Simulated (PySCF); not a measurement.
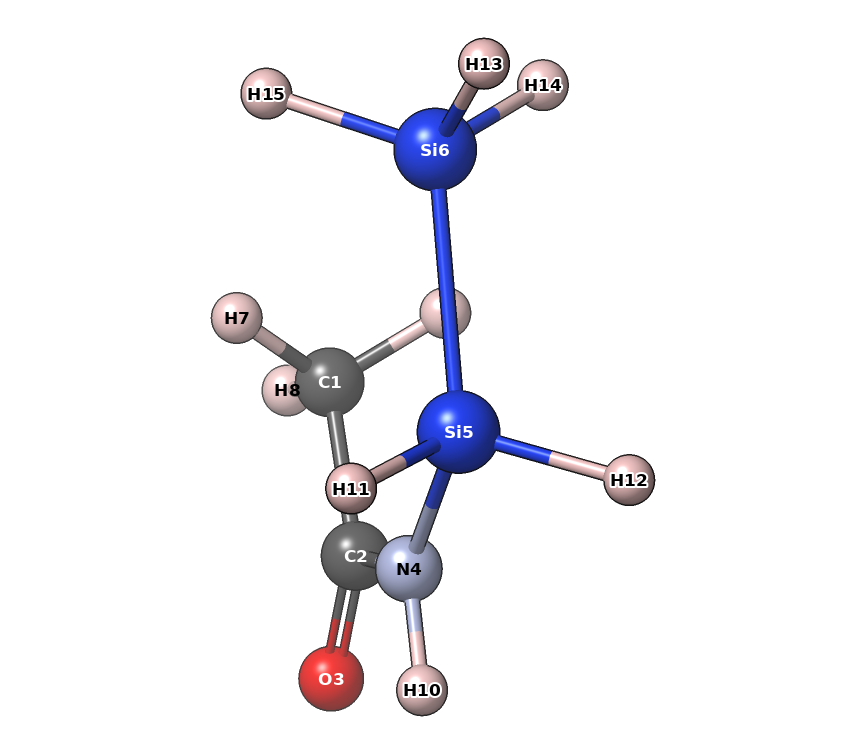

C2 lies behind N4. The molecule seen a little off the N4–C2 bond, N4 in front. Distant atoms are faded towards the background colour. Geometry: an end point of a reaction path computed with GFN2-xTB.

Q: What is the torsion angle Si5–N4–C2–O3? The sign is positive where the front bond must turn clockwise to cover the back bond.

A: 180°, antiperiplanar (anti).

The PBE0/pcSseg-1 NMR shielding run behind this (15 atoms in its input) took 31 s of wall time on one thread of Arm Neoverse N1, with a peak memory of 0.76 GiB. The host was shared, so the time is rough.
